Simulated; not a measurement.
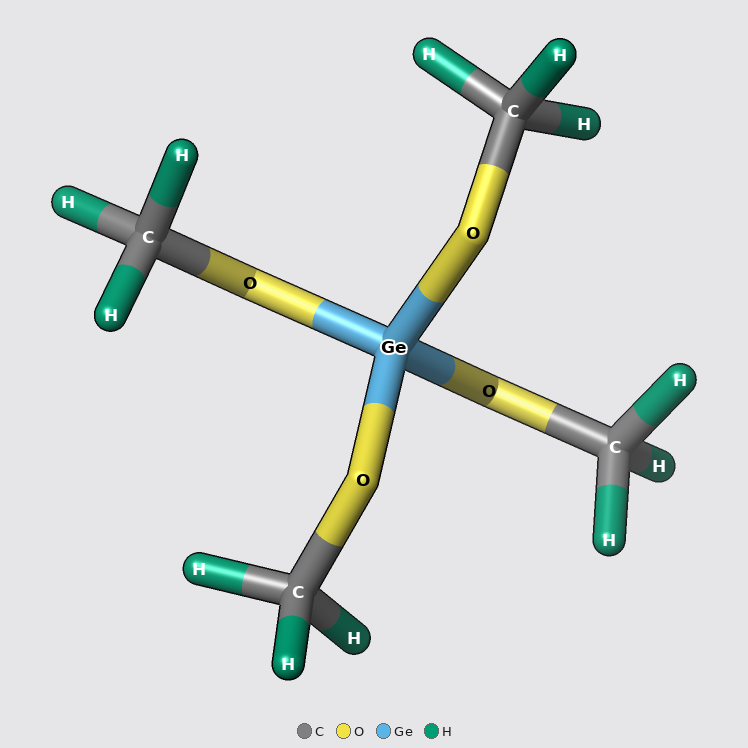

The picture shows the input geometry.

Input file:

```yaml
crystal:
  periodic: [false, false, false]
  atoms:
    - {symbol: C, position_ang: [2.058665, 1.033753, -1.454226]}
    - {symbol: O, position_ang: [1.365680, 1.072320, -0.222244]}
    - {symbol: Ge, position_ang: [-0.005315, 0.000757, 0.001604]}
    - {symbol: O, position_ang: [-1.259966, 0.241853, -1.200790]}
    - {symbol: C, position_ang: [-1.844185, 1.524127, -1.318960]}
    - {symbol: O, position_ang: [-0.542350, 0.379592, 1.628303]}
    - {symbol: C, position_ang: [-1.657287, -0.316200, 2.150111]}
    - {symbol: O, position_ang: [0.414928, -1.690806, -0.198497]}
    - {symbol: C, position_ang: [1.418915, -2.239746, 0.632264]}
    - {symbol: H, position_ang: [2.866271, 1.766047, -1.400063]}
    - {symbol: H, position_ang: [2.495906, 0.047917, -1.648723]}
    - {symbol: H, position_ang: [1.410204, 1.293376, -2.298611]}
    - {symbol: H, position_ang: [-1.108064, 2.286411, -1.598096]}
    - {symbol: H, position_ang: [-2.600673, 1.469519, -2.103916]}
    - {symbol: H, position_ang: [-2.330175, 1.841560, -0.389466]}
    - {symbol: H, position_ang: [-2.562228, -0.146402, 1.555852]}
    - {symbol: H, position_ang: [-1.832519, 0.055177, 3.161437]}
    - {symbol: H, position_ang: [-1.479679, -1.396299, 2.202420]}
    - {symbol: H, position_ang: [1.147679, -2.188510, 1.692778]}
    - {symbol: H, position_ang: [1.537108, -3.288956, 0.355495]}
    - {symbol: H, position_ang: [2.382585, -1.734888, 0.500528]}
basis:
  gaussian: {orbitals: def2-SVP}
hamiltonian: {xc: {name: BLYP}, dispersion: d3bjatm}
md: {timestep: 1 fs, n_steps: 20, ensemble: nvt_langevin, temperature: 500, initial_velocities: maxwell_boltzmann, friction: 0.01, seed: 65}
```

Command:

```sh
dft run in.yaml --threads 4 --pin off --events-out ev --progress --plain --max-ram 46080MiB --backend cuda --devices 0, --max-vram 37GiB
```

Output (its end):

```
mean field -69031.02604446 eV, -2536.8434162240 hartree, gradient 1.3e-5 eV, S^2 0.000000; 1 other end points of the search recorded, 0 dependent functions left out
the calculation of the forces begins
reference -69031.02646627 eV, -2536.8434317250 hartree; 50, 50 occupied and 154, 154 virtual orbitals, 2251 factors
md step    20: t =    20.00 fs  T =   322.4 K  F+E_penalty+E_count = -69031.96967366 eV  E_kin = 0.875244 eV  (37 SCF iters, 3 dispersion substeps)
Total energy: -69031.97009546 eV, -2536.8781094583 hartree
Atom 0 at     2.133510     1.125667    -1.548629 Å, force     2.171769    -1.022188     3.408965 eV/Å
Atom 1 at     1.439247     1.099525    -0.253186 Å, force    -0.743438    -0.689876    -0.755154 eV/Å
Atom 2 at    -0.003212    -0.009704    -0.049972 Å, force     0.102588     0.729803    -0.037435 eV/Å
Atom 3 at    -1.463943     0.328378    -1.079688 Å, force     0.616452    -0.617825    -0.305023 eV/Å
Atom 4 at    -1.904671     1.661147    -1.381558 Å, force    -0.253285     0.108684    -0.252186 eV/Å
Atom 5 at    -0.490638     0.348499     1.626773 Å, force     0.975098     0.191001    -0.406785 eV/Å
Atom 6 at    -1.598016    -0.293693     2.149914 Å, force    -3.526441     1.402744    -1.951241 eV/Å
Atom 7 at     0.385215    -1.756689    -0.118226 Å, force     0.140280    -0.057580    -0.134148 eV/Å
Atom 8 at     1.400794    -2.308828     0.763459 Å, force     0.371644     0.556294    -1.201877 eV/Å
Atom 9 at     2.763827     2.029469    -1.421511 Å, force     0.422369    -0.295602    -0.415897 eV/Å
Atom 10 at     2.747213     0.154397    -1.697851 Å, force    -0.513423     1.217427     0.050959 eV/Å
Atom 11 at     1.508031     1.280096    -2.351874 Å, force    -2.037209     0.310100    -2.410153 eV/Å
Atom 12 at    -0.986719     2.321463    -1.666120 Å, force    -1.502636    -0.477914     0.219973 eV/Å
Atom 13 at    -2.720314     1.584160    -2.230619 Å, force     1.503524     0.228384     1.051916 eV/Å
Atom 14 at    -2.451343     2.053201    -0.466082 Å, force     0.497372     0.236347    -0.631579 eV/Å
Atom 15 at    -2.680214     0.136323     1.732468 Å, force     2.050192    -0.633656     0.393674 eV/Å
Atom 16 at    -1.645357     0.016111     3.144844 Å, force    -0.124234     0.116622     2.613644 eV/Å
Atom 17 at    -1.738167    -1.363509     2.018657 Å, force     0.587227    -0.906761    -0.071045 eV/Å
Atom 18 at     1.233991    -2.048900     1.824236 Å, force     0.164413     0.119034     0.078932 eV/Å
Atom 19 at     1.347208    -3.380561     0.609097 Å, force    -0.301113    -0.900408     0.228468 eV/Å
Atom 20 at     2.449975    -2.076218     0.393712 Å, force    -0.601148     0.385366     0.525994 eV/Å
Dipole moment:     0.168567     0.003225    -0.178355 e Å
```

The run converged.

Time and hardware: the calculation behind this (21 atoms in its input) took 17 s (wall time) on one NVIDIA H100 GPU, with 4 threads of AMD EPYC 7R13. The host and GPU were shared, and the program was a development build.
